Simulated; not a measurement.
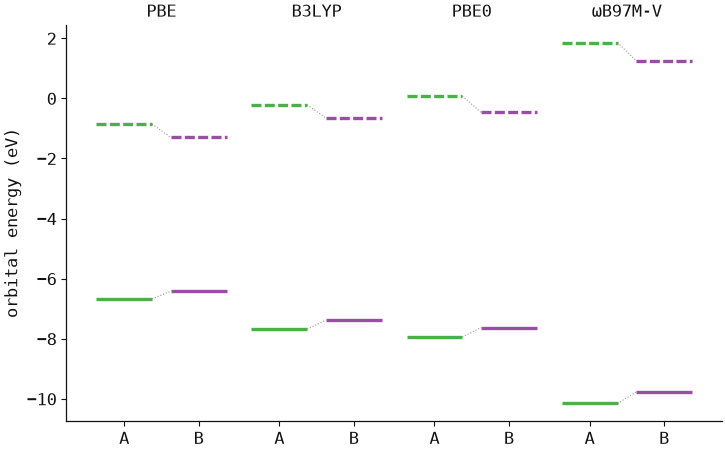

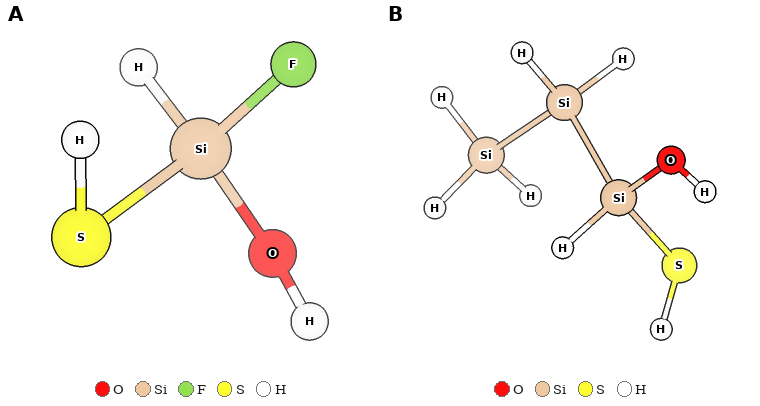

One change: A, SiH₃SOF (SMILES O[Si@H](F)S), becomes B, Si₃H₈SO (SMILES O[Si@H](S)[SiH2][SiH3]). F on Si is replaced by Si₂H₅. HOMO (solid) and LUMO (dashed) computed in def2-TZVPP at PBE0-D4/def2-TZVP geometries, both minima by their frequencies, gas phase. Empty levels above zero depend strongly on the basis.

**What does the change do to HOMO and LUMO?**

PBE: the HOMO rises by 0.25 eV, the LUMO falls by 0.44 eV, and the separation goes from 5.82 to 5.12 eV. B3LYP: the HOMO rises by 0.30 eV, the LUMO falls by 0.44 eV, and the separation goes from 7.46 to 6.73 eV. PBE0: the HOMO rises by 0.32 eV, the LUMO falls by 0.54 eV, and the separation goes from 8.02 to 7.16 eV. ωB97M-V: the HOMO rises by 0.38 eV, the LUMO falls by 0.61 eV, and the separation goes from 12.01 to 11.02 eV.

**Do the functionals agree on the effect?**

They agree on the direction for both levels; the HOMO shift lies between 0.25 and 0.38 eV and the LUMO shift between −0.61 and −0.44 eV, while the separations themselves differ by up to 6.2 eV between functionals.

Caveats: one conformer of each flexible molecule.
